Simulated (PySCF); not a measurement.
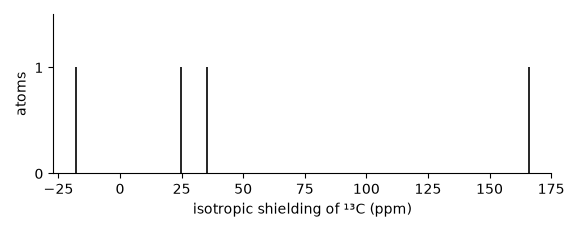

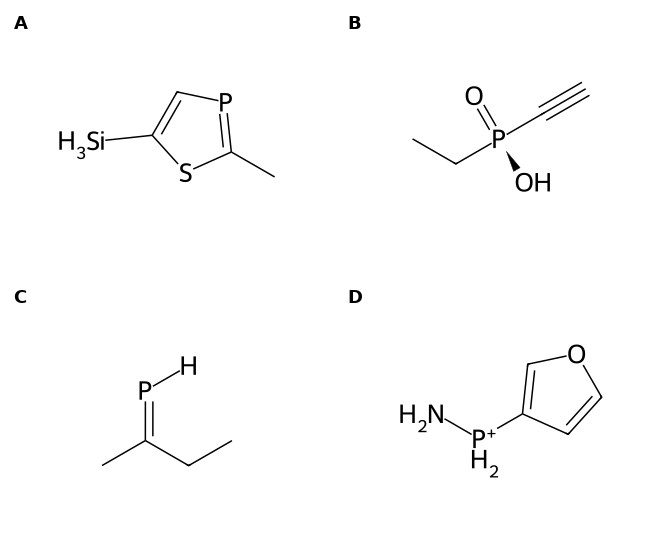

The sticks are computed shieldings of one of the molecules, for one fixed geometry (GFN2-xTB) with near-equal lines merged to their mean. Low shielding means a high chemical shift. Method: GIAO PBE0/pcSseg-1 NMR shielding, non-relativistic, gas phase (PySCF 2.14.0).

Which molecule gives this pattern?

A, `Cc1pcc([SiH3])s1`. Its 4 C atoms give lines at −17.9, 24.8, 35.5, 165.9 ppm.

The geometry is semi-empirical. Around P, Si such bond lengths and angles can be off by a tenth of an ångström or more and by several degrees, and values that hang on the shape move with them.

Run times: 4 timed runs behind this (PBE0/pcSseg-1 NMR shielding; inputs of 14 atoms) took 37 to 68 s of wall time each, on one thread (processor not recorded).
